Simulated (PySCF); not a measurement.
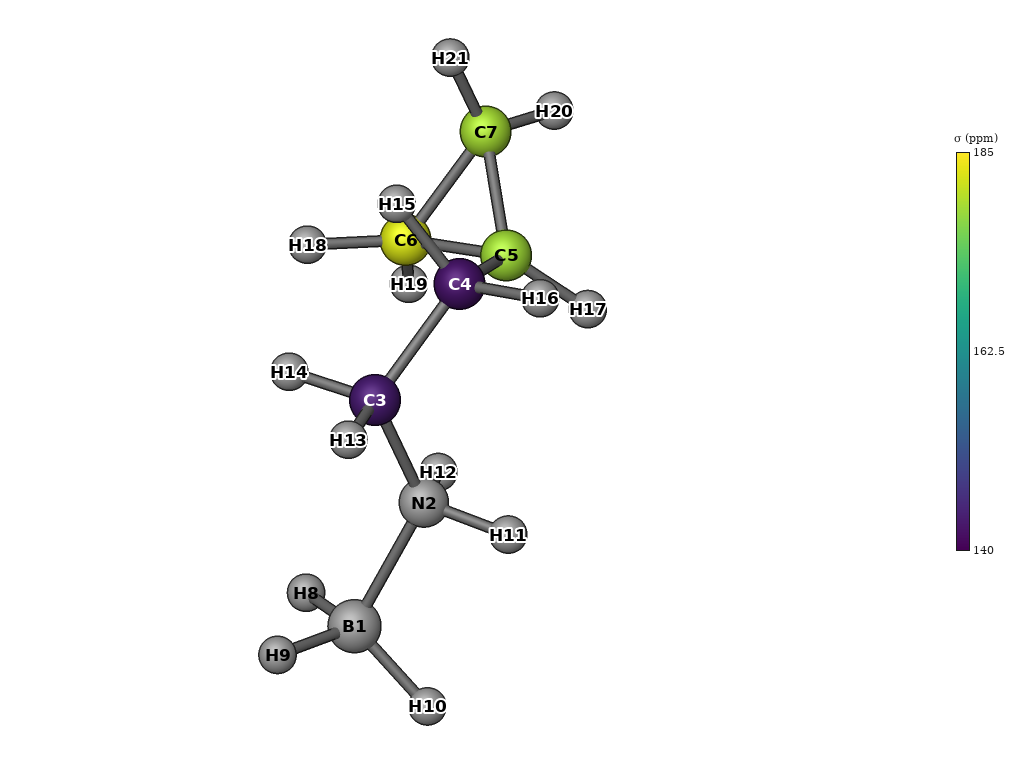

Atoms are coloured by their isotropic NMR shieldings (C only, the others grey). Geometry: a frame of a GFN2-xTB molecular-dynamics simulation, not a minimum. Method: GIAO PBE0/pcSseg-1 NMR shielding, non-relativistic, gas phase (PySCF 2.14.0).

> Which C atom is the most shielded (lowest chemical shift)?

C6 (182.3 ppm).

> Which C atom is the least shielded (highest chemical shift)?

C4 (142.7 ppm).

> How wide is the range of C shifts?

39.6 ppm.

List the isotropic NMR shieldings of the C atoms.

```tsv
atom	σ (ppm)
C3	143.6
C4	142.7
C5	178.6
C6	182.3
C7	178.9
```

Run time: the PBE0/pcSseg-1 NMR shielding run behind this (21 atoms in its input) took 78 s (wall time) on one thread (processor not recorded).
